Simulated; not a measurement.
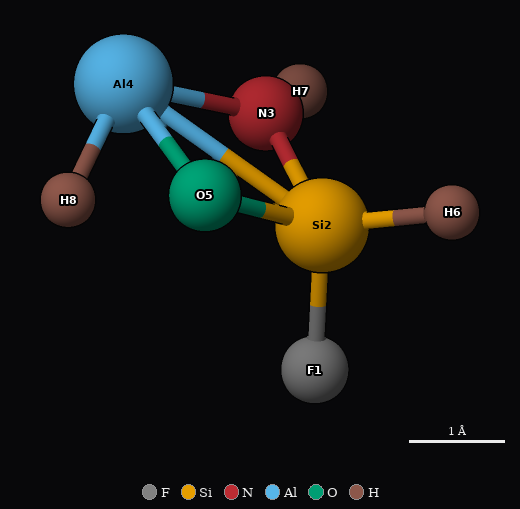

*The structure as given in the input (ball-and-stick view, seen at a tilt; atoms are numbered from 1 in the order of the input). Sticks mark near contacts.*

## Run report: AlSiNH₃OF, molecular dynamics (part 1 of 4)

The run: molecular dynamics of AlSiNH₃OF. Method and program: UKS B3LYP-D4/def2-SVP.

It belongs to a series of runs on one base structure; here: dynamics from the highest image of the converged band. Figures and captions count atoms from 1; the log counts them from 0 in places.

**The input**
```yaml
crystal:
  periodic: [false, false, false]
  atoms:
    - { symbol: F, position_ang: [-1.39957, 1.069722, 1.044944] }
    - { symbol: Si, position_ang: [-0.228984, 0.77793, -0.041143] }
    - { symbol: "N", position_ang: [1.070901, -0.175015, 0.593789] }
    - { symbol: Al, position_ang: [0.586365, -1.63683, -0.377209] }
    - { symbol: O, position_ang: [-0.68582, -0.42408, -1.14406] }
    - { symbol: H, position_ang: [0.055444, 2.091903, -0.662383] }
    - { symbol: H, position_ang: [1.70905, 0.054817, 1.346947] }
    - { symbol: H, position_ang: [-1.015386, -1.815649, -0.816685] }
magnetization:
  spin_polarized: true
basis:
  gaussian: { orbitals: def2-SVP }
hamiltonian:
  xc: b3lyp
  dispersion: d4
md:
  timestep: 0.5
  n_steps: 200
  ensemble: nve
  temperature: 100.0
  initial_velocities: maxwell_boltzmann
  seed: 3713
```

Run on 2 threads of Arm Neoverse V1, 24 GiB of memory available, shared host.

Launch command:
```bash
dft run input.yaml --threads 2 --pin off --max-ram 3072MiB --backend cpu --events-out ev --progress --plain --runs-dir out
```

**The program's output**
```
Engine: dft, aarch64-unknown-linux-gnu
Functional definition: B3LYP
  parameter a0 = 0.2
  parameter ax = 0.72
  parameter ac = 0.81
  exchange = (1 - a0 - ax)*slater_x + ax*b88_x + a0*exact_x
  correlation = (1 - ac)*vwn_rpa_c + ac*lyp_c
935 factors; integrals over basis functions are off by at most 3.7e-4 eV
mean field evaluation 1: about -20756.6540 eV, gradient 5.9e1 eV
mean field evaluation 2: about -20696.4313 eV, gradient 1.2e2 eV
mean field evaluation 4: about -20769.5876 eV, gradient 1.7e1 eV
mean field evaluation 8: about -20770.8895 eV, gradient 5.6e-2 eV
mean field evaluation 16: about -20770.8987 eV, gradient 5.9e-5 eV
mean field -20770.89867702 eV, -763.3164473597 hartree, gradient 7.3e-6 eV, S^2 0.000000; 1 other end points of the search recorded, 0 dependent functions left out
the calculation of the forces begins
reference -20770.89891928 eV, -763.3164562626 hartree; 27, 27 occupied and 66, 66 virtual orbitals, 935 factors
md step     0: t =     0.00 fs  T =   100.0 K  F+E_penalty+E_count = -20771.21213854 eV  E_kin = 0.077556 eV  conserved = -20771.13458254 eV  (57 SCF iters)
these checks for a lower state are left out or cut short: starts, cluster_reference, orbital_swaps, neighbouring_geometries, increment
935 factors; integrals over basis functions are off by at most 3.7e-4 eV
mean field evaluation 32: about -20770.8971 eV, gradient 1.8e-5 eV
mean field -20770.89708004 eV, -763.3163886717 hartree, gradient 3.6e-6 eV, S^2 0.000000; 0 other end points of the search recorded, 0 dependent functions left out
the calculation of the forces begins
reference -20770.89732246 eV, -763.3163975805 hartree; 27, 27 occupied and 66, 66 virtual orbitals, 935 factors
md step     1: t =     0.50 fs  T =    98.0 K  F+E_penalty+E_count = -20771.21052951 eV  E_kin = 0.075996 eV  conserved = -20771.13453339 eV  (46 SCF iters)
[... from here on the SCF iterations and repeated set-up lines of each step are left out, up to the last step ...]
md step     2: t =     1.00 fs  T =    92.8 K  F+E_penalty+E_count = -20771.20638069 eV  E_kin = 0.071949 eV  conserved = -20771.13443162 eV  (45 SCF iters)
md step     3: t =     1.50 fs  T =    86.3 K  F+E_penalty+E_count = -20771.20124567 eV  E_kin = 0.066924 eV  conserved = -20771.13432140 eV  (44 SCF iters)
md step     4: t =     2.00 fs  T =    80.7 K  F+E_penalty+E_count = -20771.19683789 eV  E_kin = 0.062596 eV  conserved = -20771.13424202 eV  (46 SCF iters)
md step     5: t =     2.50 fs  T =    77.6 K  F+E_penalty+E_count = -20771.19440280 eV  E_kin = 0.060185 eV  conserved = -20771.13421802 eV  (45 SCF iters)
md step     6: t =     3.00 fs  T =    77.4 K  F+E_penalty+E_count = -20771.19432117 eV  E_kin = 0.060067 eV  conserved = -20771.13425442 eV  (44 SCF iters)
md step     7: t =     3.50 fs  T =    79.5 K  F+E_penalty+E_count = -20771.19602803 eV  E_kin = 0.061692 eV  conserved = -20771.13433589 eV  (47 SCF iters)
md step     8: t =     4.00 fs  T =    82.3 K  F+E_penalty+E_count = -20771.19826154 eV  E_kin = 0.063832 eV  conserved = -20771.13442910 eV  (43 SCF iters)
md step     9: t =     4.50 fs  T =    83.9 K  F+E_penalty+E_count = -20771.19959684 eV  E_kin = 0.065107 eV  conserved = -20771.13449023 eV  (47 SCF iters)
md step    10: t =     5.00 fs  T =    83.4 K  F+E_penalty+E_count = -20771.19913157 eV  E_kin = 0.064650 eV  conserved = -20771.13448157 eV  (47 SCF iters)
md step    11: t =     5.50 fs  T =    80.8 K  F+E_penalty+E_count = -20771.19706649 eV  E_kin = 0.062676 eV  conserved = -20771.13439098 eV  (46 SCF iters)
md step    12: t =     6.00 fs  T =    78.2 K  F+E_penalty+E_count = -20771.19486273 eV  E_kin = 0.060614 eV  conserved = -20771.13424853 eV  (45 SCF iters)
md step    13: t =     6.50 fs  T =    78.2 K  F+E_penalty+E_count = -20771.19475678 eV  E_kin = 0.060638 eV  conserved = -20771.13411851 eV  (42 SCF iters)
md step    14: t =     7.00 fs  T =    83.4 K  F+E_penalty+E_count = -20771.19877260 eV  E_kin = 0.064709 eV  conserved = -20771.13406364 eV  (44 SCF iters)
md step    15: t =     7.50 fs  T =    95.0 K  F+E_penalty+E_count = -20771.20777459 eV  E_kin = 0.073672 eV  conserved = -20771.13410290 eV  (45 SCF iters)
md step    16: t =     8.00 fs  T =   112.2 K  F+E_penalty+E_count = -20771.22118670 eV  E_kin = 0.086990 eV  conserved = -20771.13419719 eV  (45 SCF iters)
md step    17: t =     8.50 fs  T =   133.2 K  F+E_penalty+E_count = -20771.23758279 eV  E_kin = 0.103307 eV  conserved = -20771.13427603 eV  (47 SCF iters)
md step    18: t =     9.00 fs  T =   156.6 K  F+E_penalty+E_count = -20771.25575327 eV  E_kin = 0.121470 eV  conserved = -20771.13428298 eV  (47 SCF iters)
md step    19: t =     9.50 fs  T =   182.3 K  F+E_penalty+E_count = -20771.27558647 eV  E_kin = 0.141384 eV  conserved = -20771.13420198 eV  (45 SCF iters)
md step    20: t =    10.00 fs  T =   211.8 K  F+E_penalty+E_count = -20771.29834302 eV  E_kin = 0.164286 eV  conserved = -20771.13405658 eV  (34 SCF iters)
md step    21: t =    10.50 fs  T =   248.1 K  F+E_penalty+E_count = -20771.32632047 eV  E_kin = 0.192430 eV  conserved = -20771.13389023 eV  (45 SCF iters)
md step    22: t =    11.00 fs  T =   294.5 K  F+E_penalty+E_count = -20771.36218691 eV  E_kin = 0.228440 eV  conserved = -20771.13374677 eV  (34 SCF iters)
md step    23: t =    11.50 fs  T =   354.1 K  F+E_penalty+E_count = -20771.40829199 eV  E_kin = 0.274634 eV  conserved = -20771.13365784 eV  (48 SCF iters)
md step    24: t =    12.00 fs  T =   428.8 K  F+E_penalty+E_count = -20771.46616537 eV  E_kin = 0.332528 eV  conserved = -20771.13363743 eV  (40 SCF iters, 3 dispersion substeps)
md step    25: t =    12.50 fs  T =   519.1 K  F+E_penalty+E_count = -20771.53629947 eV  E_kin = 0.402619 eV  conserved = -20771.13368084 eV  (57 SCF iters, 3 dispersion substeps)
md step    26: t =    13.00 fs  T =   624.7 K  F+E_penalty+E_count = -20771.61823869 eV  E_kin = 0.484472 eV  conserved = -20771.13376692 eV  (38 SCF iters, 3 dispersion substeps)
md step    27: t =    13.50 fs  T =   744.1 K  F+E_penalty+E_count = -20771.71093819 eV  E_kin = 0.577074 eV  conserved = -20771.13386378 eV  (34 SCF iters, 3 dispersion substeps)
md step    28: t =    14.00 fs  T =   875.9 K  F+E_penalty+E_count = -20771.81328673 eV  E_kin = 0.679345 eV  conserved = -20771.13394134 eV  (33 SCF iters, 3 dispersion substeps)
md step    29: t =    14.50 fs  T =  1019.4 K  F+E_penalty+E_count = -20771.92458218 eV  E_kin = 0.790593 eV  conserved = -20771.13398953 eV  (34 SCF iters, 3 dispersion substeps)
md step    30: t =    15.00 fs  T =  1174.2 K  F+E_penalty+E_count = -20772.04466889 eV  E_kin = 0.910633 eV  conserved = -20771.13403611 eV  (33 SCF iters, 3 dispersion substeps)
md step    31: t =    15.50 fs  T =  1340.1 K  F+E_penalty+E_count = -20772.17350203 eV  E_kin = 1.039361 eV  conserved = -20771.13414074 eV  (33 SCF iters, 3 dispersion substeps)
md step    32: t =    16.00 fs  T =  1516.1 K  F+E_penalty+E_count = -20772.31022724 eV  E_kin = 1.175865 eV  conserved = -20771.13436220 eV  (33 SCF iters, 3 dispersion substeps)
md step    33: t =    16.50 fs  T =  1698.9 K  F+E_penalty+E_count = -20772.45227721 eV  E_kin = 1.317563 eV  conserved = -20771.13471452 eV  (31 SCF iters, 3 dispersion substeps)
md step    34: t =    17.00 fs  T =  1882.5 K  F+E_penalty+E_count = -20772.59513056 eV  E_kin = 1.459981 eV  conserved = -20771.13514969 eV  (31 SCF iters, 3 dispersion substeps)
md step    35: t =    17.50 fs  T =  2059.7 K  F+E_penalty+E_count = -20772.73301062 eV  E_kin = 1.597432 eV  conserved = -20771.13557825 eV  (31 SCF iters, 3 dispersion substeps)
md step    36: t =    18.00 fs  T =  2223.3 K  F+E_penalty+E_count = -20772.86021150 eV  E_kin = 1.724296 eV  conserved = -20771.13591582 eV  (30 SCF iters, 3 dispersion substeps)
md step    37: t =    18.50 fs  T =  2367.6 K  F+E_penalty+E_count = -20772.97235736 eV  E_kin = 1.836236 eV  conserved = -20771.13612147 eV  (31 SCF iters, 3 dispersion substeps)
md step    38: t =    19.00 fs  T =  2489.6 K  F+E_penalty+E_count = -20773.06704723 eV  E_kin = 1.930849 eV  conserved = -20771.13619838 eV  (30 SCF iters, 3 dispersion substeps)
md step    39: t =    19.50 fs  T =  2588.6 K  F+E_penalty+E_count = -20773.14379800 eV  E_kin = 2.007613 eV  conserved = -20771.13618465 eV  (31 SCF iters, 3 dispersion substeps)
md step    40: t =    20.00 fs  T =  2665.6 K  F+E_penalty+E_count = -20773.20346885 eV  E_kin = 2.067342 eV  conserved = -20771.13612719 eV  (30 SCF iters, 3 dispersion substeps)
md step    41: t =    20.50 fs  T =  2722.5 K  F+E_penalty+E_count = -20773.24752221 eV  E_kin = 2.111456 eV  conserved = -20771.13606613 eV  (30 SCF iters, 3 dispersion substeps)
md step    42: t =    21.00 fs  T =  2761.1 K  F+E_penalty+E_count = -20773.27739374 eV  E_kin = 2.141369 eV  conserved = -20771.13602495 eV  (30 SCF iters, 3 dispersion substeps)
md step    43: t =    21.50 fs  T =  2782.7 K  F+E_penalty+E_count = -20773.29412592 eV  E_kin = 2.158118 eV  conserved = -20771.13600819 eV  (31 SCF iters, 3 dispersion substeps)
md step    44: t =    22.00 fs  T =  2788.1 K  F+E_penalty+E_count = -20773.29831223 eV  E_kin = 2.162311 eV  conserved = -20771.13600083 eV  (30 SCF iters, 3 dispersion substeps)
md step    45: t =    22.50 fs  T =  2777.8 K  F+E_penalty+E_count = -20773.29034745 eV  E_kin = 2.154376 eV  conserved = -20771.13597157 eV  (30 SCF iters, 3 dispersion substeps)
md step    46: t =    23.00 fs  T =  2752.9 K  F+E_penalty+E_count = -20773.27090892 eV  E_kin = 2.135023 eV  conserved = -20771.13588582 eV  (30 SCF iters, 3 dispersion substeps)
md step    47: t =    23.50 fs  T =  2715.2 K  F+E_penalty+E_count = -20773.24148302 eV  E_kin = 2.105763 eV  conserved = -20771.13572008 eV  (31 SCF iters, 3 dispersion substeps)
md step    48: t =    24.00 fs  T =  2668.0 K  F+E_penalty+E_count = -20773.20469118 eV  E_kin = 2.069203 eV  conserved = -20771.13548773 eV  (30 SCF iters, 3 dispersion substeps)
md step    49: t =    24.50 fs  T =  2616.0 K  F+E_penalty+E_count = -20773.16411339 eV  E_kin = 2.028872 eV  conserved = -20771.13524132 eV  (30 SCF iters, 3 dispersion substeps)
md step    50: t =    25.00 fs  T =  2563.9 K  F+E_penalty+E_count = -20773.12352168 eV  E_kin = 1.988468 eV  conserved = -20771.13505362 eV  (30 SCF iters, 3 dispersion substeps)
md step    51: t =    25.50 fs  T =  2515.4 K  F+E_penalty+E_count = -20773.08580383 eV  E_kin = 1.950830 eV  conserved = -20771.13497354 eV  (30 SCF iters, 3 dispersion substeps)
md step    52: t =    26.00 fs  T =  2472.1 K  F+E_penalty+E_count = -20773.05222312 eV  E_kin = 1.917232 eV  conserved = -20771.13499122 eV  (30 SCF iters, 3 dispersion substeps)
md step    53: t =    26.50 fs  T =  2433.7 K  F+E_penalty+E_count = -20773.02253761 eV  E_kin = 1.887489 eV  conserved = -20771.13504820 eV  (31 SCF iters, 3 dispersion substeps)
md step    54: t =    27.00 fs  T =  2399.3 K  F+E_penalty+E_count = -20772.99586990 eV  E_kin = 1.860793 eV  conserved = -20771.13507725 eV  (30 SCF iters, 3 dispersion substeps)
md step    55: t =    27.50 fs  T =  2368.2 K  F+E_penalty+E_count = -20772.97173323 eV  E_kin = 1.836693 eV  conserved = -20771.13504070 eV  (30 SCF iters, 3 dispersion substeps)
md step    56: t =    28.00 fs  T =  2341.1 K  F+E_penalty+E_count = -20772.95062537 eV  E_kin = 1.815681 eV  conserved = -20771.13494485 eV  (30 SCF iters, 3 dispersion substeps)
md step    57: t =    28.50 fs  T =  2319.8 K  F+E_penalty+E_count = -20772.93396450 eV  E_kin = 1.799139 eV  conserved = -20771.13482515 eV  (30 SCF iters, 3 dispersion substeps)
md step    58: t =    29.00 fs  T =  2306.5 K  F+E_penalty+E_count = -20772.92355156 eV  E_kin = 1.788826 eV  conserved = -20771.13472546 eV  (31 SCF iters, 3 dispersion substeps)
md step    59: t =    29.50 fs  T =  2303.1 K  F+E_penalty+E_count = -20772.92087641 eV  E_kin = 1.786193 eV  conserved = -20771.13468332 eV  (31 SCF iters, 3 dispersion substeps)
md step    60: t =    30.00 fs  T =  2310.3 K  F+E_penalty+E_count = -20772.92652391 eV  E_kin = 1.791806 eV  conserved = -20771.13471787 eV  (30 SCF iters, 3 dispersion substeps)
md step    61: t =    30.50 fs  T =  2327.4 K  F+E_penalty+E_count = -20772.93986053 eV  E_kin = 1.805033 eV  conserved = -20771.13482767 eV  (29 SCF iters, 3 dispersion substeps)
md step    62: t =    31.00 fs  T =  2351.9 K  F+E_penalty+E_count = -20772.95906906 eV  E_kin = 1.824078 eV  conserved = -20771.13499135 eV  (32 SCF iters, 3 dispersion substeps)
md step    63: t =    31.50 fs  T =  2380.7 K  F+E_penalty+E_count = -20772.98153792 eV  E_kin = 1.846369 eV  conserved = -20771.13516902 eV  (31 SCF iters, 3 dispersion substeps)
md step    64: t =    32.00 fs  T =  2410.1 K  F+E_penalty+E_count = -20773.00452530 eV  E_kin = 1.869210 eV  conserved = -20771.13531571 eV  (30 SCF iters, 3 dispersion substeps)
md step    65: t =    32.50 fs  T =  2437.5 K  F+E_penalty+E_count = -20773.02583096 eV  E_kin = 1.890429 eV  conserved = -20771.13540209 eV  (30 SCF iters, 3 dispersion substeps)
md step    66: t =    33.00 fs  T =  2461.1 K  F+E_penalty+E_count = -20773.04415768 eV  E_kin = 1.908730 eV  conserved = -20771.13542751 eV  (30 SCF iters, 3 dispersion substeps)
md step    67: t =    33.50 fs  T =  2480.2 K  F+E_penalty+E_count = -20773.05900082 eV  E_kin = 1.923569 eV  conserved = -20771.13543172 eV  (30 SCF iters, 3 dispersion substeps)
md step    68: t =    34.00 fs  T =  2494.4 K  F+E_penalty+E_count = -20773.07003448 eV  E_kin = 1.934559 eV  conserved = -20771.13547547 eV  (30 SCF iters, 3 dispersion substeps)
md step    69: t =    34.50 fs  T =  2502.2 K  F+E_penalty+E_count = -20773.07623142 eV  E_kin = 1.940629 eV  conserved = -20771.13560253 eV  (30 SCF iters, 3 dispersion substeps)
md step    70: t =    35.00 fs  T =  2500.7 K  F+E_penalty+E_count = -20773.07524100 eV  E_kin = 1.939438 eV  conserved = -20771.13580313 eV  (30 SCF iters, 3 dispersion substeps)
md step    71: t =    35.50 fs  T =  2485.4 K  F+E_penalty+E_count = -20773.06354816 eV  E_kin = 1.927538 eV  conserved = -20771.13601003 eV  (30 SCF iters, 3 dispersion substeps)
md step    72: t =    36.00 fs  T =  2451.6 K  F+E_penalty+E_count = -20773.03746986 eV  E_kin = 1.901332 eV  conserved = -20771.13613746 eV  (31 SCF iters, 3 dispersion substeps)
md step    73: t =    36.50 fs  T =  2396.1 K  F+E_penalty+E_count = -20772.99446248 eV  E_kin = 1.858340 eV  conserved = -20771.13612252 eV  (30 SCF iters, 3 dispersion substeps)
md step    74: t =    37.00 fs  T =  2318.5 K  F+E_penalty+E_count = -20772.93409361 eV  E_kin = 1.798143 eV  conserved = -20771.13595111 eV  (31 SCF iters, 3 dispersion substeps)
md step    75: t =    37.50 fs  T =  2221.2 K  F+E_penalty+E_count = -20772.85829418 eV  E_kin = 1.722641 eV  conserved = -20771.13565311 eV  (31 SCF iters, 3 dispersion substeps)
md step    76: t =    38.00 fs  T =  2109.0 K  F+E_penalty+E_count = -20772.77093166 eV  E_kin = 1.635644 eV  conserved = -20771.13528730 eV  (30 SCF iters, 3 dispersion substeps)
md step    77: t =    38.50 fs  T =  1988.3 K  F+E_penalty+E_count = -20772.67694189 eV  E_kin = 1.542018 eV  conserved = -20771.13492396 eV  (30 SCF iters, 3 dispersion substeps)
md step    78: t =    39.00 fs  T =  1865.3 K  F+E_penalty+E_count = -20772.58129310 eV  E_kin = 1.446668 eV  conserved = -20771.13462513 eV  (31 SCF iters, 3 dispersion substeps)
md step    79: t =    39.50 fs  T =  1745.3 K  F+E_penalty+E_count = -20772.48805288 eV  E_kin = 1.353616 eV  conserved = -20771.13443679 eV  (30 SCF iters, 3 dispersion substeps)
md step    80: t =    40.00 fs  T =  1631.5 K  F+E_penalty+E_count = -20772.39972595 eV  E_kin = 1.265350 eV  conserved = -20771.13437551 eV  (31 SCF iters, 3 dispersion substeps)
md step    81: t =    40.50 fs  T =  1524.9 K  F+E_penalty+E_count = -20772.31705060 eV  E_kin = 1.182633 eV  conserved = -20771.13441714 eV  (30 SCF iters, 3 dispersion substeps)
md step    82: t =    41.00 fs  T =  1424.6 K  F+E_penalty+E_count = -20772.23937058 eV  E_kin = 1.104863 eV  conserved = -20771.13450749 eV  (35 SCF iters, 3 dispersion substeps)
md step    83: t =    41.50 fs  T =  1329.2 K  F+E_penalty+E_count = -20772.16545478 eV  E_kin = 1.030876 eV  conserved = -20771.13457884 eV  (32 SCF iters, 3 dispersion substeps)
md step    84: t =    42.00 fs  T =  1237.7 K  F+E_penalty+E_count = -20772.09446131 eV  E_kin = 0.959876 eV  conserved = -20771.13458543 eV  (35 SCF iters, 3 dispersion substeps)
md step    85: t =    42.50 fs  T =  1150.2 K  F+E_penalty+E_count = -20772.02656748 eV  E_kin = 0.892040 eV  conserved = -20771.13452774 eV  (35 SCF iters, 3 dispersion substeps)
md step    86: t =    43.00 fs  T =  1068.2 K  F+E_penalty+E_count = -20771.96290263 eV  E_kin = 0.828451 eV  conserved = -20771.13445204 eV  (36 SCF iters, 3 dispersion substeps)
md step    87: t =    43.50 fs  T =   993.3 K  F+E_penalty+E_count = -20771.90481781 eV  E_kin = 0.770402 eV  conserved = -20771.13441547 eV  (35 SCF iters, 3 dispersion substeps)
md step    88: t =    44.00 fs  T =   926.5 K  F+E_penalty+E_count = -20771.85302287 eV  E_kin = 0.718583 eV  conserved = -20771.13443967 eV  (37 SCF iters, 3 dispersion substeps)
md step    89: t =    44.50 fs  T =   867.5 K  F+E_penalty+E_count = -20771.80726797 eV  E_kin = 0.672775 eV  conserved = -20771.13449272 eV  (37 SCF iters, 3 dispersion substeps)
md step    90: t =    45.00 fs  T =   815.3 K  F+E_penalty+E_count = -20771.76683046 eV  E_kin = 0.632316 eV  conserved = -20771.13451418 eV  (37 SCF iters, 3 dispersion substeps)
md step    91: t =    45.50 fs  T =   769.7 K  F+E_penalty+E_count = -20771.73143782 eV  E_kin = 0.596979 eV  conserved = -20771.13445837 eV  (37 SCF iters, 3 dispersion substeps)
md step    92: t =    46.00 fs  T =   731.9 K  F+E_penalty+E_count = -20771.70197734 eV  E_kin = 0.567655 eV  conserved = -20771.13432267 eV  (37 SCF iters, 3 dispersion substeps)
md step    93: t =    46.50 fs  T =   704.6 K  F+E_penalty+E_count = -20771.68057473 eV  E_kin = 0.546433 eV  conserved = -20771.13414142 eV  (37 SCF iters, 3 dispersion substeps)
md step    94: t =    47.00 fs  T =   691.3 K  F+E_penalty+E_count = -20771.67008088 eV  E_kin = 0.536114 eV  conserved = -20771.13396639 eV  (38 SCF iters, 3 dispersion substeps)
md step    95: t =    47.50 fs  T =   695.5 K  F+E_penalty+E_count = -20771.67327043 eV  E_kin = 0.539426 eV  conserved = -20771.13384475 eV  (37 SCF iters, 3 dispersion substeps)
md step    96: t =    48.00 fs  T =   719.8 K  F+E_penalty+E_count = -20771.69209186 eV  E_kin = 0.558285 eV  conserved = -20771.13380638 eV  (32 SCF iters, 3 dispersion substeps)
md step    97: t =    48.50 fs  T =   765.0 K  F+E_penalty+E_count = -20771.72718931 eV  E_kin = 0.593332 eV  conserved = -20771.13385749 eV  (37 SCF iters, 3 dispersion substeps)
md step    98: t =    49.00 fs  T =   830.1 K  F+E_penalty+E_count = -20771.77779838 eV  E_kin = 0.643818 eV  conserved = -20771.13398067 eV  (37 SCF iters, 3 dispersion substeps)
md step    99: t =    49.50 fs  T =   912.7 K  F+E_penalty+E_count = -20771.84202459 eV  E_kin = 0.707886 eV  conserved = -20771.13413833 eV  (38 SCF iters, 3 dispersion substeps)
md step   100: t =    50.00 fs  T =  1009.8 K  F+E_penalty+E_count = -20771.91744162 eV  E_kin = 0.783160 eV  conserved = -20771.13428206 eV  (36 SCF iters, 3 dispersion substeps)
```

Run time: the B3LYP-D4/def2-SVP dynamics run behind this (8 atoms in its input) needed 13 min of wall time on 2 threads of Arm Neoverse V1. The machine was shared, and the program was a development build.
